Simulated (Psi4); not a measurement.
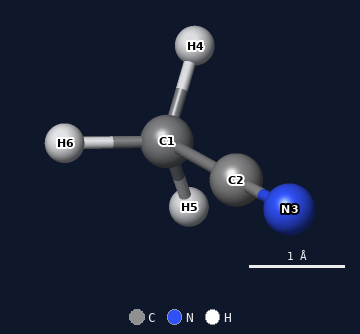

Figure 1. The structure as given in the input (ball-and-stick view, seen at a tilt; atoms are numbered from 1 in the order of the input).

## Run report: C$_{2}$H$_{3}$N, frequency calculation (part 1 of 3)

The run: frequency calculation of C$_{2}$H$_{3}$N. Method and program: HF-3c/MINIX, RHF (Psi4 1.11).

The geometry was optimised with HF-3c/MINIX.

**Input (job.in)**
```
memory 1.6 GB

molecule system {
  0 1
  C     -0.292888     0.349529    -0.223398
  C      0.566105    -0.675589     0.431794
  N      1.220445    -1.456491     0.930880
  H      0.106789     0.594818    -1.208602
  H     -1.308171    -0.033689    -0.336879
  H     -0.320513     1.255086     0.384662
}

set {
  t                          298.15
  rotational_symmetry_number 3
}

e, wfn = freq('hf-3c', return_wfn=True)
print_variables()
```

Machine: 1 thread of Intel Xeon (Granite Rapids), 12 GiB of memory available, shared host.

Command:
```bash
psi4 -i job.in -o job.out -n 1
```

**Output**
```
Psi4 1.11 release

gradient() will perform analytic gradient computation.

   => Loading Basis Set <=

    Name: MINIX
    Role: ORBITAL
    Keyword: BASIS

   => HF3C: Empirical Dispersion <=

        s6 =       1.000000
        s8 =       0.877700
        a1 =       0.417100
        a2 =       2.914900

         ---------------------------------------------------------
                                   SCF
                              RHF Reference
                        1 Threads,   1525 MiB Core
         ---------------------------------------------------------

  ==> Geometry <==

    Molecular point group: c1
    Full point group: C1

    Geometry (in Angstrom), charge = 0, multiplicity = 1:

       Center              X                  Y                   Z               Mass
    ------------   -----------------  -----------------  -----------------  -----------------
         C           -0.751975644186     0.897409453300    -0.573562256997    12.000000000000
         C            0.107017355814    -0.127708546700     0.081629743003    12.000000000000
         N            0.761357355814    -0.908610546700     0.580715743003    14.003074004430
         H           -0.352298644186     1.142698453300    -1.558766256997     1.007825032230
         H           -1.767258644186     0.514191453300    -0.687043256997     1.007825032230
         H           -0.779600644186     1.802966453300     0.034497743003     1.007825032230

  Running in c1 symmetry.

  Rotational constants: A =      5.29825  B =      0.30490  C =      0.30490 [cm^-1]
  Rotational constants: A = 158837.51840  B =   9140.66457  C =   9140.66424 [MHz]
  Nuclear repulsion =   58.468319306193948

  Charge       = 0
  Multiplicity = 1
  Electrons    = 22
  Nalpha       = 11
  Nbeta        = 11

  ==> Algorithm <==

  SCF Algorithm Type is DF.
  DIIS enabled.
  MOM disabled.
  Fractional occupation disabled.
  Guess Type is SAD.
  Energy threshold   = 1.00e-08
  Density threshold  = 1.00e-08
  Integral threshold = 1.00e-12

  ==> Primary Basis <==

  Basis Set: MINIX
    Blend: MINIX
    Number of shells: 12
    Number of basis functions: 18
    Number of Cartesian functions: 18
    Spherical Harmonics?: true
    Max angular momentum: 1

   => Loading Basis Set <=

    Name: (MINIX AUX)
    Role: JKFIT
    Keyword: DF_BASIS_SCF

  ==> Integral Setup <==

  DFHelper Memory: AOs need 0.001 GiB; user supplied 1.118 GiB.
  SCF_SUBTYPE=INCORE selected. In-core MEM_DF algorithm will be used.
  Using in-core AOs.

  ==> MemDFJK: Density-Fitted J/K Matrices <==

    J tasked:                   Yes
    K tasked:                   Yes
    wK tasked:                   No
    Memory [MiB]:              1144
    Algorithm:                 Core
    Schwarz Cutoff:           1E-12
    Mask sparsity (%):       0.6173
    Fitting Condition:        1E-10

   => Auxiliary Basis Set <=

  Basis Set: (MINIX AUX)
    Blend: DEF2-UNIVERSAL-JKFIT
    Number of shells: 93
    Number of basis functions: 281
    Number of Cartesian functions: 331
    Spherical Harmonics?: true
    Max angular momentum: 4

  Minimum eigenvalue in the overlap matrix is 1.4327180705E-01.
  Reciprocal condition number of the overlap matrix is 6.1935095060E-02.
    Using symmetric orthogonalization.

  ==> Pre-Iterations <==

  SCF Guess: Superposition of Atomic Densities via on-the-fly atomic UHF (no occupation information).

   -------------------------
    Irrep   Nso     Nmo
   -------------------------
     A         18      18
   -------------------------
    Total      18      18
   -------------------------

  ==> Iterations <==

                           Total Energy        Delta E     RMS |[F,P]|

   @DF-RHF iter SAD:  -129.21495978485942   -1.29215e+02   0.00000e+00
   @DF-RHF iter   1:  -130.96599385612041   -1.75103e+00   2.16926e-02 DIIS/ADIIS
   @DF-RHF iter   2:  -130.99800310737751   -3.20093e-02   1.93444e-02 DIIS/ADIIS
   @DF-RHF iter   3:  -131.05859771377527   -6.05946e-02   8.77359e-04 DIIS/ADIIS
   @DF-RHF iter   4:  -131.05890277634916   -3.05063e-04   2.43218e-04 DIIS/ADIIS
   @DF-RHF iter   5:  -131.05891846054979   -1.56842e-05   5.26430e-05 DIIS
   @DF-RHF iter   6:  -131.05891924905916   -7.88509e-07   1.09270e-05 DIIS
   @DF-RHF iter   7:  -131.05891927516021   -2.61010e-08   1.34567e-06 DIIS
   @DF-RHF iter   8:  -131.05891927568359   -5.23386e-10   8.38704e-08 DIIS
   @DF-RHF iter   9:  -131.05891927568547   -1.87583e-12   6.96108e-09 DIIS
  Energy and wave function converged.

  ==> Post-Iterations <==

    Orbital Energies [Eh]
    ---------------------

    Doubly Occupied:

       1A    -15.457599     2A    -11.233775     3A    -11.231668
       4A     -1.248987     5A     -1.032862     6A     -0.686932
       7A     -0.630631     8A     -0.630631     9A     -0.526735
      10A     -0.477302    11A     -0.477302

    Virtual:

      12A      0.291095    13A      0.291095    14A      0.514786
      15A      0.673728    16A      0.673729    17A      0.704677
      18A      1.346680

    Final Occupation by Irrep:
              A
    DOCC [    11 ]
    NA   [    11 ]
    NB   [    11 ]

  @DF-RHF Final Energy:  -131.05891927568547

   => Energetics <=

    Nuclear Repulsion Energy =             58.4683193061939477
    One-Electron Energy =                -291.6717373630126531
    Two-Electron Energy =                 102.2014436458004667
    Total Energy =                       -131.0589192756854686

Computation Completed

Properties will be evaluated at   0.000000,   0.000000,   0.000000 [a0]

Properties computed using the SCF density matrix

 Multipole Moments:

 ------------------------------------------------------------------------------------
     Multipole            Electronic (a.u.)      Nuclear  (a.u.)        Total (a.u.)
 ------------------------------------------------------------------------------------

 L = 1.  Multiply by 2.5417464519 to convert [e a0] to [Debye]
 Dipole X            :          1.9567655           -2.7200834           -0.7633180
 Dipole Y            :         -2.3352001            3.2461488            0.9109488
 Dipole Z            :          1.4925109           -2.0747240           -0.5822131
 Magnitude           :                                                    1.3234251

 ------------------------------------------------------------------------------------

	total time  =          2 seconds =       0.03 minutes

         ------------------------------------------------------------
                                   SCF GRAD
         ------------------------------------------------------------

  ==> Geometry <==

    Molecular point group: c1
    Full point group: C1

    Geometry (in Angstrom), charge = 0, multiplicity = 1:

       Center              X                  Y                   Z               Mass
    ------------   -----------------  -----------------  -----------------  -----------------
         C           -0.751975644186     0.897409453300    -0.573562256997    12.000000000000
         C            0.107017355814    -0.127708546700     0.081629743003    12.000000000000
         N            0.761357355814    -0.908610546700     0.580715743003    14.003074004430
         H           -0.352298644186     1.142698453300    -1.558766256997     1.007825032230
         H           -1.767258644186     0.514191453300    -0.687043256997     1.007825032230
         H           -0.779600644186     1.802966453300     0.034497743003     1.007825032230

  Nuclear repulsion =   58.468319306193948

  ==> Basis Set <==

  Basis Set: MINIX
    Blend: MINIX
    Number of shells: 12
    Number of basis functions: 18
    Number of Cartesian functions: 18
    Spherical Harmonics?: true
    Max angular momentum: 1

  ==> DFJKGrad: Density-Fitted SCF Gradients <==

    Gradient:                    1
    J tasked:                  Yes
    K tasked:                  Yes
    wK tasked:                  No
    Integrals threads:           1
    Memory [MiB]:             1144
    Schwarz Cutoff:          1E-12
    Fitting Condition:       1E-10

   => Auxiliary Basis Set <=

  Basis Set: (MINIX AUX)
    Blend: DEF2-UNIVERSAL-JKFIT
    Number of shells: 93
    Number of basis functions: 281
    Number of Cartesian functions: 331
    Spherical Harmonics?: true
    Max angular momentum: 4

  -Total Gradient:
     Atom            X                  Y                   Z
    ------   -----------------  -----------------  -----------------
       1       -0.000017176566     0.000019318439    -0.000012341615
       2       -0.000039092126     0.000048019945    -0.000029310560
       3        0.000056501140    -0.000068241137     0.000042705273
       4       -0.000011783240     0.000000547883     0.000015319533
       5        0.000015445759     0.000012646832    -0.000001080709
       6       -0.000003894966    -0.000012291961    -0.000015291921

	total time  =          0 seconds =       0.00 minutes

  Based on options and gradient (rms=3.01E-05), recommend projecting translations and projecting rotations.
hessian() will perform analytic frequency computation.

   => Loading Basis Set <=

    Name: MINIX
    Role: ORBITAL
    Keyword: BASIS

   => HF3C: Empirical Dispersion <=

        s6 =       1.000000
        s8 =       0.877700
        a1 =       0.417100
        a2 =       2.914900

         ---------------------------------------------------------
                                   SCF
                              RHF Reference
                        1 Threads,   1525 MiB Core
         ---------------------------------------------------------

  ==> Geometry <==

    Molecular point group: c1
    Full point group: C1

    Geometry (in Angstrom), charge = 0, multiplicity = 1:

       Center              X                  Y                   Z               Mass
    ------------   -----------------  -----------------  -----------------  -----------------
         C           -0.751975644186     0.897409453300    -0.573562256997    12.000000000000
         C            0.107017355814    -0.127708546700     0.081629743003    12.000000000000
         N            0.761357355814    -0.908610546700     0.580715743003    14.003074004430
         H           -0.352298644186     1.142698453300    -1.558766256997     1.007825032230
         H           -1.767258644186     0.514191453300    -0.687043256997     1.007825032230
         H           -0.779600644186     1.802966453300     0.034497743003     1.007825032230

  Running in c1 symmetry.

  Rotational constants: A =      5.29825  B =      0.30490  C =      0.30490 [cm^-1]
  Rotational constants: A = 158837.51840  B =   9140.66457  C =   9140.66424 [MHz]
  Nuclear repulsion =   58.468319306193948

  Charge       = 0
  Multiplicity = 1
  Electrons    = 22
  Nalpha       = 11
  Nbeta        = 11

  ==> Algorithm <==

  SCF Algorithm Type is DF.
  DIIS enabled.
  MOM disabled.
  Fractional occupation disabled.
  Guess Type is SAD.
  Energy threshold   = 1.00e-08
  Density threshold  = 1.00e-08
  Integral threshold = 1.00e-12

  ==> Primary Basis <==

  Basis Set: MINIX
    Blend: MINIX
    Number of shells: 12
    Number of basis functions: 18
    Number of Cartesian functions: 18
    Spherical Harmonics?: true
    Max angular momentum: 1

   => Loading Basis Set <=

    Name: (MINIX AUX)
    Role: JKFIT
    Keyword: DF_BASIS_SCF

  ==> Integral Setup <==

  DFHelper Memory: AOs need 0.001 GiB; user supplied 1.118 GiB.
  SCF_SUBTYPE=INCORE selected. In-core MEM_DF algorithm will be used.
  Using in-core AOs.

  ==> MemDFJK: Density-Fitted J/K Matrices <==

    J tasked:                   Yes
    K tasked:                   Yes
    wK tasked:                   No
    Memory [MiB]:              1144
    Algorithm:                 Core
    Schwarz Cutoff:           1E-12
    Mask sparsity (%):       0.6173
    Fitting Condition:        1E-10

   => Auxiliary Basis Set <=

  Basis Set: (MINIX AUX)
    Blend: DEF2-UNIVERSAL-JKFIT
    Number of shells: 93
    Number of basis functions: 281
    Number of Cartesian functions: 331
    Spherical Harmonics?: true
    Max angular momentum: 4

  Minimum eigenvalue in the overlap matrix is 1.4327180705E-01.
  Reciprocal condition number of the overlap matrix is 6.1935095060E-02.
    Using symmetric orthogonalization.

  ==> Pre-Iterations <==

  SCF Guess: Superposition of Atomic Densities via on-the-fly atomic UHF (no occupation information).

   -------------------------
    Irrep   Nso     Nmo
   -------------------------
     A         18      18
   -------------------------
    Total      18      18
   -------------------------

  ==> Iterations <==

                           Total Energy        Delta E     RMS |[F,P]|

   @DF-RHF iter SAD:  -129.21495978493994   -1.29215e+02   0.00000e+00
   @DF-RHF iter   1:  -130.96599385619987   -1.75103e+00   2.16926e-02 DIIS/ADIIS
   @DF-RHF iter   2:  -130.99800310745837   -3.20093e-02   1.93444e-02 DIIS/ADIIS
   @DF-RHF iter   3:  -131.05859771385994   -6.05946e-02   8.77359e-04 DIIS/ADIIS
   @DF-RHF iter   4:  -131.05890277643383   -3.05063e-04   2.43218e-04 DIIS/ADIIS
   @DF-RHF iter   5:  -131.05891846063452   -1.56842e-05   5.26430e-05 DIIS
   @DF-RHF iter   6:  -131.05891924914388   -7.88509e-07   1.09270e-05 DIIS
   @DF-RHF iter   7:  -131.05891927524488   -2.61010e-08   1.34567e-06 DIIS
   @DF-RHF iter   8:  -131.05891927576832   -5.23443e-10   8.38704e-08 DIIS
   @DF-RHF iter   9:  -131.05891927576997   -1.64846e-12   6.96108e-09 DIIS
  Energy and wave function converged.

  ==> Post-Iterations <==
```

Run time: the Psi4 run behind this (6 atoms in its input) took 3.6 s on one thread of Intel Xeon 6975P-C (Granite Rapids). The machine was shared, so the time is rough.
